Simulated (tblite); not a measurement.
## Run report: C₃H₁₀F₃PSi₂, geometry relaxation (part 1 of 3)

The run: geometry relaxation of C₃H₁₀F₃PSi₂. Method and program: GFN2-xTB geometry optimisation, gas phase (tblite 0.8.0).

It belongs to a series of runs on one base structure; here: Si replaced by C.

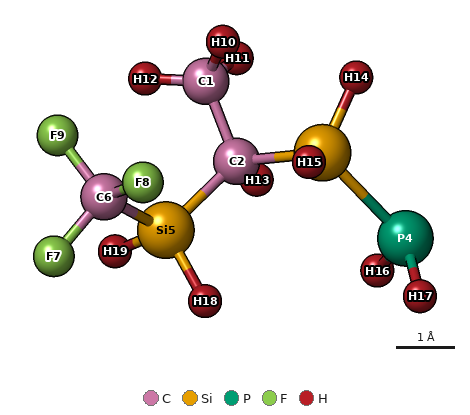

The input geometry (ball-and-stick view, seen at a tilt; atoms are numbered from 1 in the order of the input).

**Input file**
```
{"job": {"kind": "relax", "xc": "GFN2-xTB", "basis": "xTB"}, "charge": 0, "multiplicity": 1}
C      0.081100    -1.018500     1.631600
C     -0.394500    -0.576300     0.260200
Si    -1.351300     0.980900     0.502800
P     -3.036900     0.932500    -0.936500
Si     0.931200    -0.484500    -0.997100
C      2.495300     0.327900    -0.446400
F      3.378300     0.290200    -1.528000
F      2.348800     1.674500    -0.141500
F      3.140900    -0.365400     0.582600
H      0.162100    -0.161600     2.352900
H     -0.759000    -1.644100     2.049000
H      0.963800    -1.656000     1.622300
H     -1.130400    -1.352500    -0.060200
H     -1.960300     0.895100     1.846600
H     -0.570900     2.207500     0.350900
H     -3.104300    -0.392200    -1.544300
H     -2.913700     1.986500    -1.921200
H      0.416600     0.212400    -2.200100
H      1.293400    -1.847100    -1.431200
```

The first line tells a small driver script what to run in tblite; the rest is the geometry in Å.

Launched with:
```bash
OMP_NUM_THREADS=1 python <driver script> task.json out
```

**Output**
```
step      E/eV     max force
  0    -860.96006    2.777
  1    -861.38237    1.412
  2    -861.61336    1.306
  3    -861.84376    1.146
  4    -861.99932    0.708
  5    -862.05599    0.499
  6    -862.08548    0.372
  7    -862.10075    0.309
  8    -862.11253    0.215
  9    -862.12073    0.210
 10    -862.12728    0.226
 11    -862.13459    0.220
 12    -862.14285    0.210
 13    -862.15020    0.178
 14    -862.15556    0.179
 15    -862.15975    0.172
 16    -862.16335    0.138
 17    -862.16637    0.122
 18    -862.16904    0.151
 19    -862.17185    0.131
 20    -862.17545    0.173
 21    -862.18041    0.175
 22    -862.18653    0.217
 23    -862.19255    0.218
 24    -862.19764    0.177
 25    -862.20164    0.133
 26    -862.20499    0.119
 27    -862.20845    0.140
 28    -862.21231    0.164
 29    -862.21666    0.174
 30    -862.22154    0.172
 31    -862.22668    0.168
 32    -862.23123    0.186
 33    -862.23336    0.230
 34    -862.23698    0.156
 35    -862.23891    0.094
 36    -862.24113    0.103
 37    -862.24244    0.132
 38    -862.24492    0.139
 39    -862.24704    0.097
 40    -862.24883    0.064
 41    -862.25006    0.073
 42    -862.25115    0.086
 43    -862.25229    0.079
 44    -862.25342    0.071
 45    -862.25425    0.068
 46    -862.25483    0.060
 47    -862.25535    0.049
 48    -862.25598    0.053
 49    -862.25648    0.056
 50    -862.25689    0.051
 51    -862.25726    0.049
 52    -862.25767    0.047
 53    -862.25812    0.045
 54    -862.25858    0.044
 55    -862.25906    0.053
 56    -862.25959    0.045
 57    -862.26013    0.050
 58    -862.26061    0.048
 59    -862.26105    0.043
 60    -862.26148    0.047
 61    -862.26192    0.043
 62    -862.26234    0.047
 63    -862.26280    0.054
 64    -862.26345    0.069
 65    -862.26442    0.077
 66    -862.26555    0.067
 67    -862.26636    0.058
 68    -862.26678    0.062
 69    -862.26712    0.063
 70    -862.26757    0.064
 71    -862.26831    0.072
 72    -862.26963    0.076
 73    -862.27037    0.071
 74    -862.27133    0.073
 75    -862.27217    0.079
 76    -862.27267    0.067
 77    -862.27303    0.050
 78    -862.27322    0.029
 79    -862.27354    0.028
 80    -862.27384    0.041
 81    -862.27434    0.048
 82    -862.27470    0.035
 83    -862.27494    0.032
 84    -862.27511    0.030
 85    -862.27538    0.050
 86    -862.27576    0.058
 87    -862.27615    0.045
 88    -862.27639    0.034
 89    -862.27654    0.034
 90    -862.27670    0.036
 91    -862.27698    0.058
 92    -862.27740    0.068
 93    -862.27789    0.056
 94    -862.27826    0.055
 95    -862.27853    0.054
 96    -862.27873    0.041
 97    -862.27889    0.033
 98    -862.27903    0.028
 99    -862.27912    0.025
100    -862.27918    0.020
101    -862.27923    0.022
102    -862.27931    0.021
103    -862.27938    0.017
104    -862.27945    0.019
105    -862.27953    0.024
106    -862.27963    0.032
107    -862.27976    0.032
108    -862.27986    0.019
109    -862.27994    0.021
110    -862.28002    0.022
111    -862.28015    0.026
112    -862.28036    0.030
113    -862.28061    0.032
114    -862.28078    0.023
115    -862.28088    0.020
116    -862.28094    0.019
117    -862.28102    0.018
118    -862.28114    0.022
119    -862.28127    0.026
120    -862.28139    0.026
121    -862.28150    0.025
122    -862.28161    0.025
123    -862.28172    0.021
124    -862.28183    0.027
125    -862.28193    0.035
126    -862.28200    0.032
127    -862.28207    0.027
128    -862.28218    0.023
129    -862.28232    0.027
130    -862.28249    0.032
131    -862.28274    0.034
132    -862.28312    0.037
133    -862.28341    0.063
134    -862.28360    0.095
135    -862.28404    0.053
136    -862.28413    0.054
137    -862.28451    0.039
138    -862.28482    0.048
139    -862.28532    0.046
140    -862.28642    0.053
141    -862.28701    0.056
142    -862.28790    0.082
143    -862.28893    0.069
144    -862.29001    0.080
145    -862.29147    0.102
146    -862.29252    0.115
147    -862.29408    0.107
148    -862.29496    0.168
149    -862.29541    0.129
150    -862.29676    0.116
151    -862.29730    0.102
152    -862.29820    0.084
153    -862.29908    0.092
154    -862.29987    0.074
155    -862.30068    0.088
156    -862.30174    0.073
157    -862.30342    0.086
158    -862.30562    0.105
159    -862.30674    0.136
160    -862.30804    0.104
161    -862.30909    0.086
162    -862.31090    0.134
163    -862.31232    0.151
164    -862.31460    0.155
165    -862.31641    0.111
166    -862.31790    0.155
167    -862.31860    0.170
168    -862.32104    0.100
169    -862.32293    0.129
170    -862.32539    0.110
171    -862.32696    0.111
172    -862.32880    0.086
173    -862.32937    0.172
174    -862.33097    0.085
175    -862.33179    0.062
176    -862.33300    0.053
177    -862.33338    0.050
178    -862.33404    0.059
179    -862.33456    0.056
180    -862.33501    0.050
181    -862.33530    0.035
182    -862.33555    0.040
183    -862.33582    0.046
184    -862.33615    0.043
185    -862.33653    0.048
186    -862.33700    0.056
187    -862.33762    0.069
188    -862.33839    0.077
189    -862.33926    0.062
190    -862.33998    0.064
191    -862.34060    0.052
192    -862.34104    0.049
193    -862.34144    0.052
194    -862.34181    0.035
195    -862.34220    0.043
196    -862.34260    0.049
197    -862.34303    0.045
198    -862.34342    0.044
199    -862.34375    0.036
200    -862.34397    0.035
201    -862.34415    0.025
202    -862.34429    0.023
203    -862.34441    0.025
204    -862.34455    0.027
205    -862.34473    0.031
206    -862.34491    0.038
207    -862.34505    0.038
208    -862.34516    0.027
209    -862.34529    0.027
210    -862.34551    0.033
211    -862.34576    0.034
212    -862.34601    0.038
213    -862.34623    0.042
214    -862.34646    0.045
215    -862.34676    0.047
216    -862.34710    0.047
217    -862.34745    0.043
218    -862.34777    0.040
219    -862.34808    0.038
220    -862.34836    0.042
221    -862.34863    0.061
222    -862.34891    0.032
223    -862.34922    0.025
224    -862.34936    0.028
225    -862.34954    0.025
226    -862.34966    0.032
227    -862.34977    0.021
228    -862.34987    0.022
229    -862.34997    0.019
230    -862.35008    0.019
231    -862.35018    0.022
232    -862.35027    0.019
233    -862.35034    0.017
234    -862.35041    0.017
235    -862.35046    0.015
236    -862.35049    0.014
237    -862.35052    0.012
238    -862.35055    0.010
```

**Trajectory as extended XYZ (Å, eV, eV/Å), 26 of the 239 frames kept, from step=0 to step=238**
```
19
Properties=species:S:1:pos:R:3:forces:R:3 step=0 energy=-860.96006
C     0.0811   -1.0185    1.6316   -1.0920  -0.5280   1.6180
C    -0.3945   -0.5763    0.2602   -0.5670  -1.3070   0.7150
Si   -1.3513    0.9809    0.5028   -0.9370   1.3260  -0.3150
P    -3.0369    0.9325   -0.9365   -1.4240   0.1240   0.0550
Si    0.9312   -0.4845   -0.9971   -1.2020  -1.2090  -2.1920
C     2.4953    0.3279   -0.4464    2.4480   0.9430   0.2220
F     3.3783    0.2902   -1.5280   -0.7030   0.1770   1.3540
F     2.3488    1.6745   -0.1415    0.5530  -1.6800   0.0830
F     3.1409   -0.3654    0.5826   -0.6880   1.4320  -1.1710
H     0.1621   -0.1616    2.3529    0.4970  -0.8640  -0.7320
H    -0.7590   -1.6441    2.0490    0.8940   0.4510  -0.0710
H     0.9638   -1.6560    1.6223    0.0490   0.3030   0.1110
H    -1.1304   -1.3525   -0.0602    0.5450   0.4720  -0.1850
H    -1.9603    0.8951    1.8466   -0.0360   0.1410  -0.1840
H    -0.5709    2.2075    0.3509    0.0460  -0.0250   0.0870
H    -3.1043   -0.3922   -1.5443    0.6630   1.4330  -0.0920
H    -2.9137    1.9865   -1.9212    0.4150  -1.3860   0.3520
H     0.4166    0.2124   -2.2001    0.3220   0.0590   0.2230
H     1.2934   -1.8471   -1.4312    0.2160   0.1380   0.1230
19
Properties=species:S:1:pos:R:3:forces:R:3 step=10 energy=-862.12728
C     0.0530   -1.0588    1.6709    0.0480  -0.0200  -0.0530
C    -0.4356   -0.6031    0.2825   -0.0160   0.0400   0.0230
Si   -1.4612    1.0225    0.4615   -0.0360  -0.0780   0.0550
P    -3.2860    0.9803   -0.8592    0.0400   0.0150  -0.0130
Si    0.8928   -0.5467   -1.0775   -0.1880  -0.0670   0.0880
C     2.5256    0.3269   -0.4814   -0.1860  -0.0920  -0.0900
F     3.4248    0.3263   -1.4872    0.1010   0.0510   0.0370
F     2.3662    1.6163   -0.1212    0.0380  -0.0490   0.0640
F     3.1177   -0.2999    0.5537    0.0280   0.1020   0.0140
H     0.2471   -0.2129    2.3233    0.1110   0.0640  -0.0610
H    -0.7116   -1.6626    2.1475   -0.0950  -0.0160   0.0560
H     0.9588   -1.6568    1.6293    0.0570  -0.0450  -0.1000
H    -1.1427   -1.3572   -0.0797    0.0260  -0.0360   0.0010
H    -2.0042    0.9707    1.8235   -0.0860   0.0900   0.0480
H    -0.5916    2.1964    0.3370   -0.0670  -0.0140  -0.0840
H    -2.9584   -0.1616   -1.5674    0.0310  -0.0970   0.0390
H    -2.8132    1.7720   -1.8843    0.0760   0.1370   0.0180
H     0.4559    0.2430   -2.2289    0.0640   0.0060  -0.0300
H     1.3526   -1.8855   -1.4498    0.0540   0.0090  -0.0110
19
Properties=species:S:1:pos:R:3:forces:R:3 step=19 energy=-862.17185
C     0.0732   -1.0704    1.6563    0.0680   0.0340  -0.0570
C    -0.4653   -0.6165    0.2875    0.0060   0.0620  -0.0390
Si   -1.5122    1.0061    0.4977    0.0810  -0.0970  -0.0310
P    -3.2876    0.9879   -0.8808    0.0120  -0.0010   0.0400
Si    0.8728   -0.5574   -1.0804   -0.0990  -0.0040   0.0860
C     2.5079    0.3205   -0.4776   -0.1270  -0.0280   0.0100
F     3.4277    0.3441   -1.4663   -0.0330   0.0260   0.0610
F     2.3220    1.6037   -0.1055    0.0270   0.0080   0.0140
F     3.1004   -0.2922    0.5664    0.0060   0.0210   0.0020
H     0.3577   -0.2166    2.2631    0.0450   0.0510   0.0110
H    -0.6906   -1.6276    2.1940    0.0110   0.0590   0.0160
H     0.9519   -1.7027    1.5641    0.0020  -0.1260  -0.0330
H    -1.1573   -1.3930   -0.0615    0.0110   0.0440   0.0010
H    -2.0756    1.0510    1.8570    0.0470  -0.0270  -0.0560
H    -0.6542    2.1735    0.2709   -0.0100  -0.0070   0.0280
H    -2.9163   -0.1650   -1.5506   -0.0040   0.0150  -0.0790
H    -2.7327    1.8118   -1.8420    0.0190  -0.0340  -0.0140
H     0.4928    0.2374   -2.2499   -0.0150  -0.0200   0.0140
H     1.3756   -1.8855   -1.4500   -0.0460   0.0230   0.0250
19
Properties=species:S:1:pos:R:3:forces:R:3 step=29 energy=-862.21666
C     0.1427   -1.0760    1.6315   -0.0040   0.0550  -0.0850
C    -0.4744   -0.6296    0.3004   -0.1070   0.1020  -0.0920
Si   -1.5166    0.9835    0.4944    0.0840  -0.0310   0.0630
P    -3.2582    0.9720   -0.9188   -0.0600   0.0360   0.0220
Si    0.8321   -0.5530   -1.0764   -0.0710  -0.0380  -0.0070
C     2.4329    0.3387   -0.4271   -0.0440  -0.0200   0.0110
F     3.3525    0.3751   -1.4161    0.0400   0.0860   0.1090
F     2.2407    1.6142   -0.0316    0.0040   0.0090  -0.0740
F     3.0228   -0.2783    0.6152    0.0410  -0.0320  -0.0430
H     0.6293   -0.2392    2.1262   -0.0100  -0.0280   0.0290
H    -0.6338   -1.4683    2.2851    0.0980   0.0410   0.0440
H     0.8946   -1.8467    1.4688   -0.0650  -0.0810   0.1090
H    -1.1790   -1.4046   -0.0223    0.0230  -0.0370   0.0340
H    -2.0741    1.0567    1.8492   -0.0120  -0.0430   0.0190
H    -0.6877    2.1669    0.2522    0.0460   0.0070   0.0310
H    -2.8919   -0.1431   -1.6466    0.0510  -0.0910  -0.0080
H    -2.6412    1.8126   -1.8176   -0.0320   0.0920  -0.1070
H     0.4769    0.2173   -2.2650   -0.0330   0.0270  -0.0190
H     1.3225   -1.8889   -1.4091    0.0540  -0.0550  -0.0370
19
Properties=species:S:1:pos:R:3:forces:R:3 step=38 energy=-862.24492
C     0.1755   -1.0710    1.6217   -0.0730   0.0110  -0.0650
C    -0.4813   -0.6402    0.3019   -0.0210   0.0460  -0.0520
Si   -1.5106    0.9859    0.4953    0.1150  -0.0640   0.0440
P    -3.2314    0.9811   -0.9556   -0.0460   0.0030   0.0760
Si    0.8088   -0.5741   -1.0974    0.0130   0.0130   0.0330
C     2.3938    0.3457   -0.4207   -0.0040  -0.0100   0.0040
F     3.3570    0.4425   -1.3611   -0.0460   0.0000  -0.0120
F     2.1561    1.6089   -0.0056   -0.0330  -0.0260  -0.0040
F     2.9676   -0.2845    0.6243    0.0180   0.0060  -0.0140
H     0.7858   -0.2714    2.0304    0.0460  -0.0100  -0.0110
H    -0.5769   -1.3244    2.3630   -0.0770   0.0250   0.0130
H     0.8036   -1.9481    1.4724    0.0270   0.0240   0.0490
H    -1.1974   -1.4218    0.0175    0.0520   0.0220   0.0140
H    -2.0730    1.0089    1.8536   -0.0380   0.0020  -0.0590
H    -0.6572    2.1617    0.2950   -0.0120  -0.0180   0.0240
H    -2.8372   -0.1329   -1.6740    0.0400  -0.0490  -0.0110
H    -2.6550    1.8361   -1.8724    0.0380   0.0470  -0.0110
H     0.4375    0.2132   -2.2745   -0.0060  -0.0440   0.0230
H     1.3246   -1.9064   -1.4213    0.0090   0.0240  -0.0420
19
Properties=species:S:1:pos:R:3:forces:R:3 step=48 energy=-862.25598
C     0.1737   -1.0603    1.6249   -0.0370   0.0010  -0.0210
C    -0.4701   -0.6475    0.2946    0.0010   0.0110   0.0080
Si   -1.4880    0.9821    0.4952    0.0040   0.0000   0.0330
P    -3.2100    0.9784   -0.9526    0.0030  -0.0050   0.0120
Si    0.8124   -0.5952   -1.1064   -0.0070  -0.0040  -0.0160
C     2.3769    0.3417   -0.4211    0.0220   0.0120  -0.0060
F     3.3329    0.4777   -1.3619   -0.0040   0.0080  -0.0430
F     2.1003    1.5926    0.0070   -0.0060   0.0020   0.0200
F     2.9732   -0.2816    0.6150    0.0050   0.0020  -0.0120
H     0.8361   -0.2838    1.9968   -0.0130   0.0080   0.0020
H    -0.5933   -1.2327    2.3752   -0.0150   0.0010   0.0310
H     0.7536   -1.9753    1.5174   -0.0010  -0.0080   0.0080
H    -1.1885   -1.4286    0.0180    0.0080   0.0170   0.0240
H    -2.1057    0.9803    1.8299    0.0240   0.0010  -0.0200
H    -0.6283    2.1606    0.3424   -0.0320  -0.0410   0.0090
H    -2.7904   -0.1288   -1.6697    0.0060  -0.0140  -0.0370
H    -2.6518    1.8500   -1.8671    0.0300   0.0170   0.0060
H     0.4125    0.1890   -2.2746    0.0110  -0.0070  -0.0030
H     1.3448   -1.9094   -1.4706   -0.0010  -0.0010   0.0030
```

Timing: the GFN2-xTB geometry optimisation behind this (19 atoms in its input) took 9.2 s of wall time on one thread of Intel Xeon at 2.5 GHz, with a peak memory of 0.18 GiB. The host was shared with other jobs, which can slow a run.
